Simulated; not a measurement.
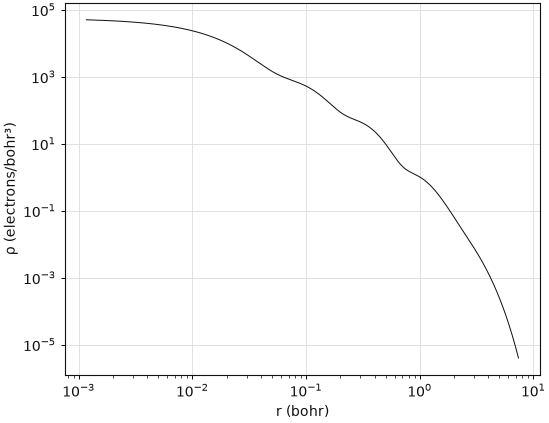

The Tc⁺ ion in the configuration [Kr] 4d5 5s1 (high spin). Method: non-relativistic Kohn-Sham, PBE, spin-polarised, spherical densities, point nucleus; computed with the in-house radial solver.

```
Z 43
configuration [Kr] 4d5 5s1
relativity non-relativistic
functional pbe,pbe
spin polarised
nucleus point
```

The plot shows the electron density ρ(r) on a logarithmic scale.

### Read the plot.

The density falls from 50000 electrons/bohr³ at the inner end (r = 0.0012 bohr) to 0.001 at r = 4.19 bohr, a common measure of the size of an atom or ion. The highest occupied orbital, 5s up (⟨r⟩ = 3.05 bohr, −11.7 eV), is also the most diffuse and sets the fall-off far out: over the last part drawn ln ρ falls by 1.8 per bohr, against 2√(−2ε) = 1.9 for the pure exponential. At the nucleus d ln ρ/dr is −86 per bohr, near the cusp value −2Z = −86. The steps in the slope mark the shells; the radial density has its minima at 0.050, 0.22 and 0.79 bohr.

The run behind this needed 0.3 s (wall time) on one thread (processor not recorded).
